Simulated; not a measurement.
## Geometry relaxation, with input and output: CH7NO2Si (part 2 of 2)

CH7NO2Si; RKS PBE0-D4/def2-TZVP. The geometry is a transition state displaced along its imaginary mode. The reaction was set up to form C2–H4 and to break Si1–C2 and N3–H4 (atoms counted from 1 in the order of the input); sticks are drawn by distance alone.

### Trajectory as extended XYZ, continued
```
12
Properties=species:S:1:pos:R:3:forces:R:3 step=10 energy=-14607.45736
Si   -0.9093    1.0903    0.1776    0.0477   0.0376  -0.0276
C     1.3432   -1.4141   -0.3444   -0.0367   0.0434  -0.0795
N    -1.1738    1.4355   -1.3370   -0.0617  -0.0570   0.0197
H     0.8715   -0.8374   -1.1408    0.0081   0.0007  -0.0429
O     0.0582    1.7430    1.3005   -0.0020  -0.0329   0.0222
O    -1.6962   -0.1239    0.9084   -0.0558  -0.0450   0.0160
H     1.5216   -0.7734    0.5161    0.0453   0.0459   0.1026
H     0.6923   -2.2349   -0.0580   -0.0698  -0.0894   0.0495
H     2.2934   -1.8090   -0.6969    0.0590  -0.0008  -0.0299
H    -0.7304    2.1871   -1.8364    0.0402   0.0630  -0.0443
H     0.0493    1.3267    2.1668   -0.0018   0.0208   0.0025
H    -2.3197   -0.5900    0.3440    0.0275   0.0137   0.0116
12
Properties=species:S:1:pos:R:3:forces:R:3 step=13 energy=-14607.45842
Si   -0.9079    1.0902    0.1770    0.0102   0.0023  -0.0085
C     1.3415   -1.4134   -0.3447    0.0004  -0.0003  -0.0047
N    -1.1768    1.4360   -1.3373   -0.0097   0.0064  -0.0070
H     0.8724   -0.8378   -1.1445   -0.0031   0.0003   0.0053
O     0.0595    1.7403    1.3013    0.0040  -0.0082  -0.0134
O    -1.6987   -0.1226    0.9091    0.0195   0.0203   0.0352
H     1.5254   -0.7740    0.5198    0.0043   0.0036   0.0008
H     0.6903   -2.2372   -0.0549    0.0004  -0.0004   0.0033
H     2.2939   -1.8064   -0.6991    0.0026  -0.0028  -0.0047
H    -0.7299    2.1871   -1.8383    0.0019  -0.0022   0.0008
H     0.0482    1.3275    2.1685   -0.0053   0.0030   0.0234
H    -2.3178   -0.5899    0.3432   -0.0252  -0.0220  -0.0306
12
Properties=species:S:1:pos:R:3:forces:R:3 step=15 energy=-14607.45925
Si   -0.9040    1.0767    0.1766   -0.0287  -0.0010   0.0172
C     1.3464   -1.4033   -0.3472   -0.0003  -0.0084   0.0416
N    -1.1645    1.4354   -1.3378    0.0478   0.0324   0.0067
H     0.8291   -0.8605   -1.1409    0.0068  -0.0040   0.0124
O     0.0585    1.7126    1.3135   -0.0018  -0.0037   0.0214
O    -1.7173   -0.1282    0.8998    0.0164   0.0186  -0.0212
H     1.6089   -0.7197    0.4648   -0.0159  -0.0531  -0.0582
H     0.7018   -2.1965    0.0359    0.0458   0.0510  -0.0151
H     2.2613   -1.8378   -0.7522   -0.0316   0.0136   0.0195
H    -0.6951    2.1838   -1.8252   -0.0289  -0.0399   0.0158
H     0.0064    1.3252    2.1919    0.0041   0.0036  -0.0393
H    -2.3313   -0.5878    0.3208   -0.0138  -0.0091  -0.0008
12
Properties=species:S:1:pos:R:3:forces:R:3 step=17 energy=-14607.46024
Si   -0.9173    1.0779    0.1783   -0.0069   0.0138  -0.0068
C     1.3631   -1.4022   -0.3455    0.0040  -0.0018   0.0087
N    -1.1631    1.4409   -1.3363   -0.0059  -0.0112   0.0089
H     0.8245   -0.8668   -1.1295    0.0001  -0.0008   0.0018
O     0.0491    1.7013    1.3185   -0.0019  -0.0084   0.0042
O    -1.7457   -0.1205    0.8929   -0.0082  -0.0151  -0.0060
H     1.6731   -0.7064    0.4361   -0.0007  -0.0086  -0.0139
H     0.7210   -2.1711    0.0840    0.0071   0.0092  -0.0042
H     2.2500   -1.8660   -0.7775   -0.0107   0.0046   0.0086
H    -0.6907    2.1847   -1.8242    0.0080   0.0090  -0.0121
H     0.0022    1.2996    2.1901    0.0028  -0.0009   0.0016
H    -2.3661   -0.5714    0.3131    0.0123   0.0102   0.0093
12
Properties=species:S:1:pos:R:3:forces:R:3 step=20 energy=-14607.46045 accepted=F
Si   -0.9248    1.0652    0.1749    0.0080   0.0132   0.0054
C     1.3736   -1.3800   -0.3372    0.0236  -0.0328   0.0785
N    -1.1701    1.4542   -1.3328   -0.0037   0.0023  -0.0073
H     0.8330   -0.8776   -1.1420   -0.0004  -0.0063   0.0168
O     0.0532    1.6556    1.3231   -0.0030  -0.0139   0.0043
O    -1.7670   -0.1332    0.8736    0.0029  -0.0016   0.0070
H     1.7613   -0.6382    0.3682   -0.0395  -0.0955  -0.0836
H     0.7050   -2.0711    0.1844    0.0897   0.0911  -0.0659
H     2.2109   -1.9350   -0.7670   -0.0718   0.0445   0.0544
H    -0.6915    2.1950   -1.8198   -0.0011  -0.0081   0.0127
H     0.0140    1.2298    2.1839   -0.0030   0.0079  -0.0146
H    -2.3975   -0.5648    0.2908   -0.0017  -0.0007  -0.0077
12
Properties=species:S:1:pos:R:3:forces:R:3 step=22 energy=-14607.46100
Si   -0.9257    1.0671    0.1753    0.0059  -0.0054   0.0060
C     1.3738   -1.3814   -0.3375   -0.0097  -0.0534  -0.0271
N    -1.1736    1.4551   -1.3323   -0.0043  -0.0021  -0.0033
H     0.8366   -0.8751   -1.1436    0.0274  -0.0266   0.0387
O     0.0534    1.6579    1.3219   -0.0019   0.0011  -0.0033
O    -1.7638   -0.1344    0.8741   -0.0025   0.0012  -0.0005
H     1.7604   -0.6456    0.3690   -0.0015  -0.0023  -0.0036
H     0.7022   -2.0701    0.1793    0.0491   0.0492  -0.0370
H     2.2116   -1.9382   -0.7626   -0.0639   0.0347   0.0292
H    -0.6942    2.1962   -1.8176    0.0014   0.0035   0.0015
H     0.0120    1.2356    2.1839   -0.0008  -0.0009   0.0002
H    -2.3925   -0.5673    0.2901    0.0008   0.0012  -0.0008
12
Properties=species:S:1:pos:R:3:forces:R:3 step=25 energy=-14607.46206
Si   -0.9351    1.0537    0.1728    0.0070   0.0062   0.0043
C     1.3887   -1.3631   -0.3332    0.0191  -0.0157   0.0244
N    -1.1850    1.4619   -1.3292   -0.0040  -0.0025  -0.0027
H     0.8665   -0.8685   -1.1540   -0.0012  -0.0017  -0.0034
O     0.0541    1.6220    1.3222   -0.0052  -0.0030  -0.0039
O    -1.7841   -0.1461    0.8613   -0.0025  -0.0040   0.0011
H     1.8556   -0.6146    0.3094   -0.0104  -0.0241  -0.0177
H     0.6841   -1.9599    0.2481    0.0246   0.0212  -0.0187
H     2.1625   -2.0135   -0.7435   -0.0306   0.0217   0.0157
H    -0.7005    2.2043   -1.8076    0.0018   0.0001   0.0031
H     0.0138    1.1884    2.1787    0.0004  -0.0004  -0.0015
H    -2.4204   -0.5647    0.2750    0.0009   0.0022  -0.0008
12
Properties=species:S:1:pos:R:3:forces:R:3 step=27 energy=-14607.46072 accepted=F
Si   -0.9331    1.0535    0.1729   -0.2026  -0.1399  -0.1030
C     1.3907   -1.3637   -0.3328    0.0113  -0.0032   0.0177
N    -1.1936    1.4610   -1.3285    0.0172  -0.0035   0.0063
H     0.8694   -0.8694   -1.1543   -0.0028   0.0002  -0.0011
O     0.0490    1.6225    1.3181    0.1467   0.0972   0.1042
O    -1.7829   -0.1490    0.8619    0.0979   0.0964   0.0179
H     1.8619   -0.6160    0.3070   -0.0028  -0.0128  -0.0136
H     0.6847   -1.9550    0.2515    0.0127   0.0089  -0.0136
H     2.1604   -2.0183   -0.7427   -0.0173   0.0095   0.0113
H    -0.6990    2.2031   -1.7964    0.0039   0.0274  -0.0383
H     0.0122    1.1872    2.1725    0.0081  -0.0200   0.0630
H    -2.4196   -0.5561    0.2709   -0.0723  -0.0602  -0.0508
12
Properties=species:S:1:pos:R:3:forces:R:3 step=29 energy=-14607.46244
Si   -0.9396    1.0481    0.1708   -0.0005   0.0003   0.0003
C     1.3956   -1.3552   -0.3297    0.0081  -0.0083   0.0089
N    -1.1921    1.4639   -1.3289   -0.0012  -0.0015  -0.0001
H     0.8781   -0.8603   -1.1534    0.0010  -0.0011  -0.0015
O     0.0561    1.6062    1.3192   -0.0015   0.0001   0.0000
O    -1.7937   -0.1498    0.8565   -0.0005  -0.0008  -0.0007
H     1.8940   -0.6100    0.2914   -0.0034  -0.0084  -0.0062
H     0.6808   -1.9181    0.2716    0.0101   0.0096  -0.0068
H     2.1417   -2.0380   -0.7368   -0.0146   0.0096   0.0058
H    -0.7034    2.2056   -1.8041    0.0010   0.0010  -0.0001
H     0.0173    1.1683    2.1736    0.0009  -0.0011   0.0002
H    -2.4346   -0.5609    0.2698    0.0005   0.0008   0.0001
12
Properties=species:S:1:pos:R:3:forces:R:3 step=32 energy=-14607.46273
Si   -0.9492    1.0372    0.1665    0.0009   0.0023  -0.0009
C     1.4094   -1.3394   -0.3225    0.0347  -0.0386   0.0377
N    -1.2054    1.4675   -1.3288    0.0050   0.0019   0.0057
H     0.9028   -0.8378   -1.1491    0.0019  -0.0022  -0.0023
O     0.0566    1.5774    1.3146   -0.0045  -0.0029  -0.0005
O    -1.8111   -0.1590    0.8459   -0.0038  -0.0018  -0.0041
H     1.9794   -0.6079    0.2545   -0.0359  -0.0557  -0.0330
H     0.6737   -1.8281    0.3210    0.0604   0.0352  -0.0413
H     2.0912   -2.0913   -0.7265   -0.0604   0.0622   0.0391
H    -0.7106    2.2091   -1.7982   -0.0024  -0.0022  -0.0006
H     0.0224    1.1297    2.1641    0.0004   0.0006  -0.0036
H    -2.4592   -0.5575    0.2584    0.0037   0.0012   0.0040
12
Properties=species:S:1:pos:R:3:forces:R:3 step=34 energy=-14607.46326
Si   -0.9521    1.0328    0.1650   -0.0063  -0.0042  -0.0018
C     1.4136   -1.3327   -0.3201    0.0093  -0.0007   0.0049
N    -1.2089    1.4670   -1.3291    0.0071   0.0034   0.0062
H     0.9136   -0.8219   -1.1451    0.0022  -0.0003  -0.0008
O     0.0529    1.5706    1.3146    0.0001   0.0010   0.0006
O    -1.8134   -0.1660    0.8409    0.0004   0.0032  -0.0037
H     2.0206   -0.6190    0.2377   -0.0067  -0.0087  -0.0057
H     0.6723   -1.7834    0.3409    0.0059   0.0025  -0.0019
H     2.0564   -2.1151   -0.7238   -0.0097   0.0079   0.0040
H    -0.7138    2.2104   -1.7954   -0.0030  -0.0013  -0.0031
H     0.0197    1.1202    2.1626    0.0010  -0.0009  -0.0008
H    -2.4607   -0.5630    0.2517   -0.0003  -0.0018   0.0022
12
Properties=species:S:1:pos:R:3:forces:R:3 step=36 energy=-14607.46341
Si   -0.9573    1.0280    0.1618   -0.0068  -0.0048  -0.0018
C     1.4209   -1.3252   -0.3151    0.0087  -0.0039   0.0062
N    -1.2162    1.4678   -1.3304    0.0073   0.0033   0.0066
H     0.9281   -0.7982   -1.1343    0.0019  -0.0007  -0.0008
O     0.0507    1.5601    1.3113    0.0005   0.0017   0.0007
O    -1.8197   -0.1716    0.8351    0.0014   0.0035  -0.0036
H     2.0705   -0.6356    0.2243   -0.0082  -0.0090  -0.0056
H     0.6737   -1.7373    0.3646    0.0076   0.0031  -0.0040
H     2.0181   -2.1398   -0.7252   -0.0096   0.0108   0.0045
H    -0.7205    2.2121   -1.7947   -0.0029  -0.0014  -0.0035
H     0.0203    1.1053    2.1571    0.0010  -0.0009  -0.0005
H    -2.4685   -0.5657    0.2455   -0.0010  -0.0018   0.0018
12
Properties=species:S:1:pos:R:3:forces:R:3 step=39 energy=-14607.46346
Si   -0.9594    1.0263    0.1602    0.0022   0.0042  -0.0002
C     1.4234   -1.3226   -0.3126    0.0010   0.0007  -0.0001
N    -1.2186    1.4688   -1.3309    0.0016  -0.0022   0.0039
H     0.9327   -0.7877   -1.1280    0.0009   0.0001  -0.0002
O     0.0501    1.5564    1.3094   -0.0021  -0.0011  -0.0009
O    -1.8221   -0.1730    0.8330   -0.0019  -0.0019   0.0001
H     2.0871   -0.6436    0.2221   -0.0001  -0.0001  -0.0002
H     0.6757   -1.7240    0.3724   -0.0010  -0.0006   0.0014
H     2.0045   -2.1457   -0.7278   -0.0005   0.0001  -0.0008
H    -0.7231    2.2123   -1.7963   -0.0005   0.0015  -0.0025
H     0.0216    1.0996    2.1542    0.0006  -0.0002  -0.0011
H    -2.4719   -0.5669    0.2443   -0.0001  -0.0003   0.0004
12
Properties=species:S:1:pos:R:3:forces:R:3 step=41 energy=-14607.46347
Si   -0.9615    1.0250    0.1586    0.0002   0.0015  -0.0001
C     1.4263   -1.3202   -0.3099    0.0019  -0.0005   0.0006
N    -1.2214    1.4687   -1.3319    0.0002  -0.0005   0.0002
H     0.9387   -0.7741   -1.1198    0.0006  -0.0004   0.0003
O     0.0488    1.5538    1.3075   -0.0003  -0.0005   0.0002
O    -1.8242   -0.1748    0.8309   -0.0001  -0.0008   0.0007
H     2.1065   -0.6547    0.2211   -0.0017  -0.0016  -0.0011
H     0.6773   -1.7102    0.3804    0.0008   0.0003  -0.0006
H     1.9886   -2.1526   -0.7326   -0.0017   0.0022   0.0008
H    -0.7271    2.2126   -1.7980   -0.0003  -0.0001  -0.0003
H     0.0225    1.0948    2.1511    0.0001   0.0000  -0.0002
H    -2.4744   -0.5683    0.2426    0.0002   0.0004  -0.0005
```

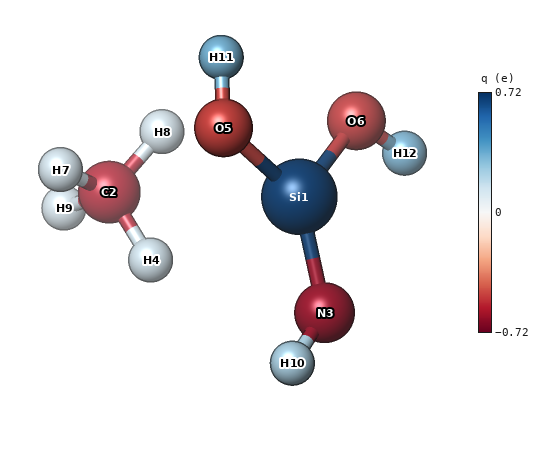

Mulliken charges, as the colour of each atom (ball-and-stick view, seen at a tilt; atoms are numbered from 1 in the order of the input; Mulliken charges depend strongly on the basis). By element: Si +0.69, C −0.57, N −0.62, H +0.14 to +0.35 and O −0.51 to −0.49 e.

This output came from the following input.

### Input
```yaml
crystal:
  periodic: [false, false, false]
  atoms:
    - {symbol: Si, position_ang: [-0.498726, 0.682588, 0.103098]}
    - {symbol: C, position_ang: [0.995849, -1.046453, -0.291899]}
    - {symbol: N, position_ang: [-0.507462, 0.985369, -1.435900]}
    - {symbol: H, position_ang: [0.597577, -0.374747, -0.880102]}
    - {symbol: O, position_ang: [0.316036, 1.458753, 1.297008]}
    - {symbol: O, position_ang: [-1.571446, -0.246498, 0.966147]}
    - {symbol: H, position_ang: [1.354265, -0.803976, 0.741580]}
    - {symbol: H, position_ang: [0.396427, -1.949776, -0.264829]}
    - {symbol: H, position_ang: [1.897974, -1.176290, -0.885212]}
    - {symbol: H, position_ang: [-0.738046, 1.797210, -1.949210]}
    - {symbol: H, position_ang: [0.000575, 1.327116, 2.193486]}
    - {symbol: H, position_ang: [-2.242923, -0.653397, 0.405832]}
basis:
  gaussian: {orbitals: def2-TZVP}
hamiltonian: {xc: pbe0, dispersion: d4}
relax: {f_tol: 0.005, max_steps: 200}
```

Command:
```bash
dft run in.yaml --threads 8 --pin off --events-out ev --progress --plain --max-ram 19148MiB
```

### Results in brief

| quantity | value |
| --- | --- |
| outcome | converged |
| total energy | −14607.4635 eV |
| mean-field energy | −14607.2768 eV |
| dispersion energy | −0.1867 eV |
| SCF solution under orbital rotations | stable |
| largest force (length of the vector) at the end | 0.003 eV/Å |
| dipole moment | 2.48 D |
| hardware | 8 threads of Intel Xeon @ 2.50GHz, 31 GiB of memory available, shared host |
| wall time | 78 s (CPU time 8.3 min) |
| peak memory | 0.57 GiB |
